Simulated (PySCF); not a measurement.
# C₃H₆Cl₂Si₂ (SMILES [SiH3]C#C[SiH2]C(Cl)Cl): what the fields show

The calculation's input:

```
{"job": {"kind": "uv", "xc": "B3LYP", "basis": "def2-SVPD", "nstates": 8, "ntriplets": 3}, "charge": 0, "multiplicity": 1}
Si     3.170880     0.784856    -0.097291
C      1.470613     0.060221    -0.242573
C      0.354123    -0.402793    -0.327334
Si    -1.342367    -1.116354    -0.447858
C     -2.481411     0.180984     0.420648
Cl    -4.178972    -0.332061     0.287388
Cl    -2.037223     0.334832     2.135551
H      3.030490     2.240533    -0.029327
H      3.783799     0.249338     1.119175
H      3.919681     0.385286    -1.290776
H     -1.794540    -1.200136    -1.837284
H     -1.471195    -2.367497     0.293259
H     -2.428266     1.183278    -0.001307
```

Command:

```sh
OMP_NUM_THREADS=1 python probes_run.py task.json out
```

Geometry: GFN2-xTB.

All numbers below come from B3LYP/def2-SVPD, SCF density, gas phase (PySCF).

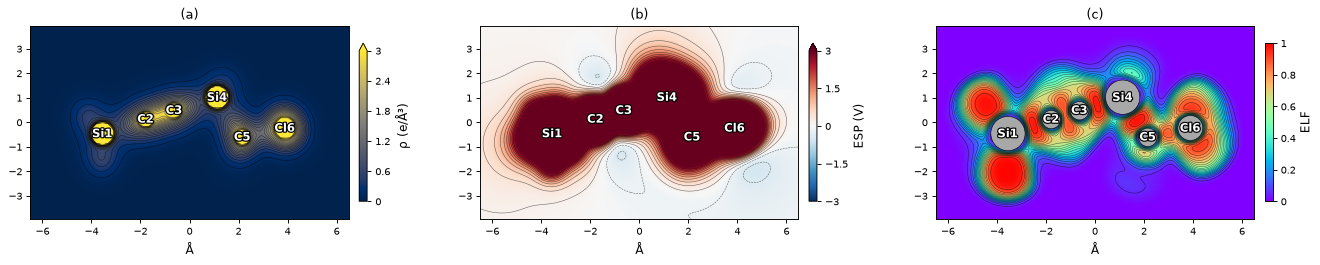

Figure 1. (a) electron density; (b) electrostatic potential; (c) ELF on the plane of atoms C3, Si4 and C5. Grey discs cover the atomic cores in the ELF map.

Q: Describe what can be read from this map.

A: Atoms in the plane: Si, C and Cl.
C–C (1.21 Å): ρ at the midpoint is about 2.8 e/Å³; the ELF peaks at about 0.90 between the atoms (a multiple bond).
C–Cl (1.78 Å): ρ is about 1.3 e/Å³ halfway; the ELF peaks at about 0.90 between the atoms, as expected for localised, covalent bonding.
C–Si (1.84 Å): the density is about 0.95 e/Å³ at the midpoint; the ELF peaks at about 0.95 between the atoms: a covalent bond.
C–Si (1.93 Å): ρ at the midpoint is about 0.91 e/Å³; the ELF peaks at about 1 between the atoms: a shared electron pair.
The ELF also peaks beside Cl6, away from the bonds: lone-pair regions.
In this plane, outside the dense part of the molecule, the potential is most negative (−0.5 V) near Cl6.

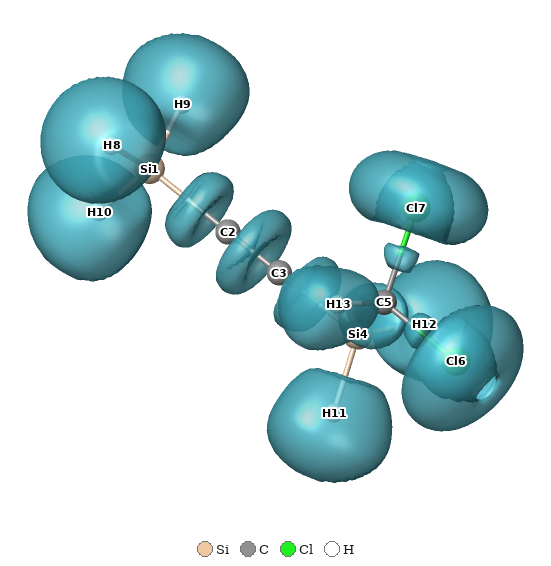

Figure 2. Isosurface of the electron localisation function at 0.8 (cyan), seen at an oblique angle. Core shells and regions of very low density are left out.

Q: Where are the electrons localised?

A: The surface consists of one region between bonded C–C atoms (shared pairs), two regions between bonded C–Cl atoms (shared pairs), three regions between bonded C–Si atoms (shared pairs), six regions around hydrogen nuclei and two rings or bowls of non-bonding electrons around Cl.

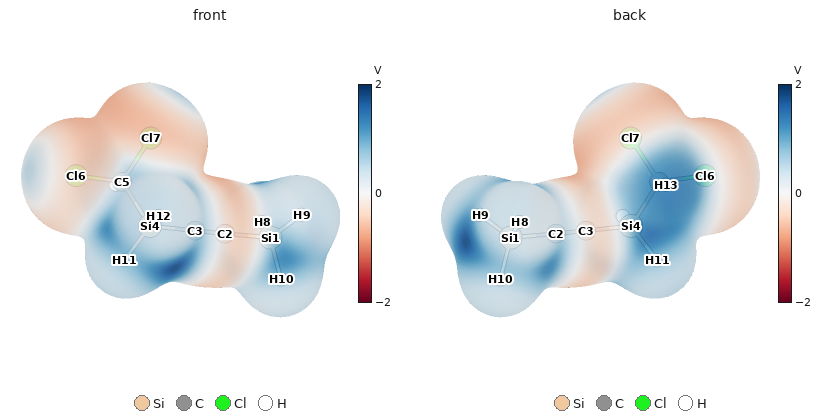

Figure 3. The electrostatic potential painted on the density surface at 0.002 e/bohr³, seen from the front and from behind; the colour scale runs from red (negative) to blue (positive).

Q: Which sites attract a positive test charge, and which a negative one?

A: A positive charge is drawn to the negative regions and a negative charge to the positive ones. The most negative region (about −0.6 V) lies over C2, C3, Cl6 and Cl7, the most positive (about +1.7 V) over Si1 and Si4. Cl6 shows a σ-hole: about +0.5 V at the tip opposite its bond, against about −0.4 V on its flanks. Cl7 shows a σ-hole: about +0.5 V at the tip opposite its bond, against about −0.5 V on its flanks.

Q: How polar is the molecule by this calculation?

A: Its dipole moment is 2.25 D.

Time and hardware: the TDDFT B3LYP/def2-SVPD run behind this (13 atoms in its input) took 82 s of wall time on one thread of Arm Neoverse N1, with a peak memory of 0.84 GiB. The host was shared with other jobs, which can slow a run.
